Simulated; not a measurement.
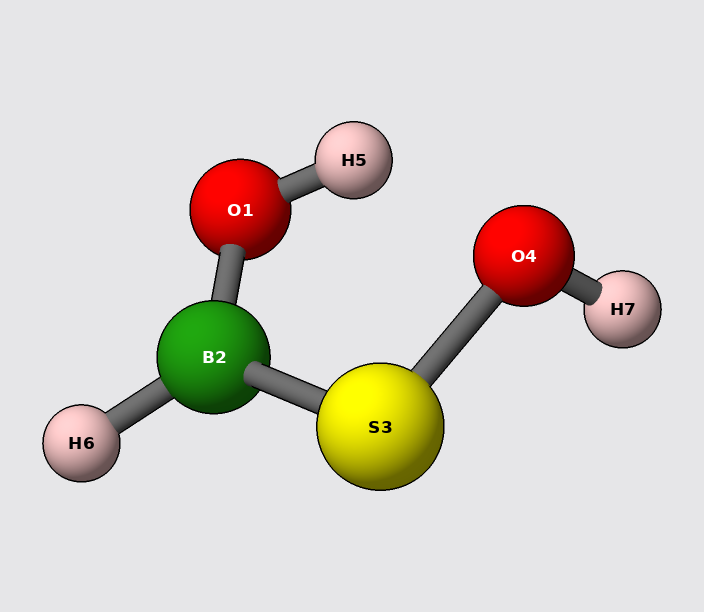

The questions are on Mulliken charges. The computed structure is the end point of a PBE-D4/def2-SVP optimisation. No frequency run is at hand to confirm it as a minimum. Level of theory: RKS PBE-D4/def2-SVP.

### Which atom carries the highest charge (most positive or least negative)?

H7 (0.21 e).

### And the lowest?

O4 (−0.38 e).

Give the Mulliken charges atom by atom.

```
atom  value (e)
  O1      −0.08
  B2      −0.07
  S3       0.13
  O4      −0.38
  H5       0.18
  H6       0.00
  H7       0.21
```

Mulliken values depend strongly on the basis set and can even reverse the polarity of a bond.

Run time: the run behind this (7 atoms in its input) took 14 s on 2 threads of Arm Neoverse V1. The host was shared with other jobs. The program was a development build.
